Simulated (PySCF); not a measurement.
C₃H₇NO (SMILES CON1CC1)

The calculation's input:

```
{"job": {"kind": "nmr", "xc": "PBE0", "basis": "pcSseg-1", "solvent": "tetrahydrofuran", "pop": false}, "charge": 0, "multiplicity": 1}
C      1.920472     0.172308     0.249622
O      1.058209    -0.075094    -0.842802
N     -0.234760    -0.095063    -0.457463
C     -1.378023     0.651381    -0.277330
C     -1.276111    -0.880541    -0.015470
H      1.834815    -0.615029     1.018533
H      1.716126     1.153869     0.711366
H      2.939971     0.169482    -0.161147
H     -1.968411     0.982653    -1.150922
H     -1.490391     1.308548     0.605568
H     -1.322433    -1.217447     1.037294
H     -1.799464    -1.555067    -0.717249
```

Command:

```sh
OMP_NUM_THREADS=1 python ens_run.py task.json out
```

Geometry: PBE0-D3(BJ)/def2-SVP.

Level of theory: PBE0/pcSseg-1, SCF density, in a tetrahydrofuran solvent model, non-relativistic in PySCF 2.14.0.

What can the converged electron density and electron localisation function tell about the bonding?

N–O (1.35 Å): ρ at the midpoint is about 2.4 e/Å³; the ELF peaks at about 0.85 between the atoms; localised, covalent bonding.
C–N (1.38 Å): ρ is about 2.1 e/Å³ halfway; the ELF peaks at about 0.80 between the atoms; localised, covalent bonding.
C–C (1.56 Å): ρ is about 1.4 e/Å³ halfway; the ELF peaks at about 0.85 between the atoms (a shared electron pair).

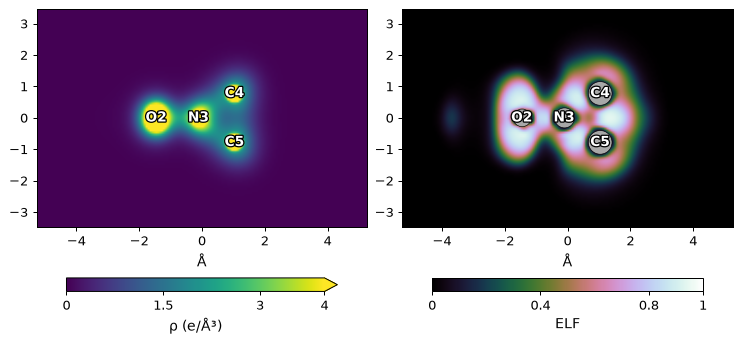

Computed electron density and electron localisation function on the plane of atoms N3, C4 and C5, in this order. Grey discs cover the atomic cores in the ELF map. 

The PBE0/pcSseg-1 NMR shielding run behind this (12 atoms in its input) took 11 s of wall time on one thread of Arm Neoverse V1, with a peak memory of 0.56 GiB. The host was shared with other jobs.
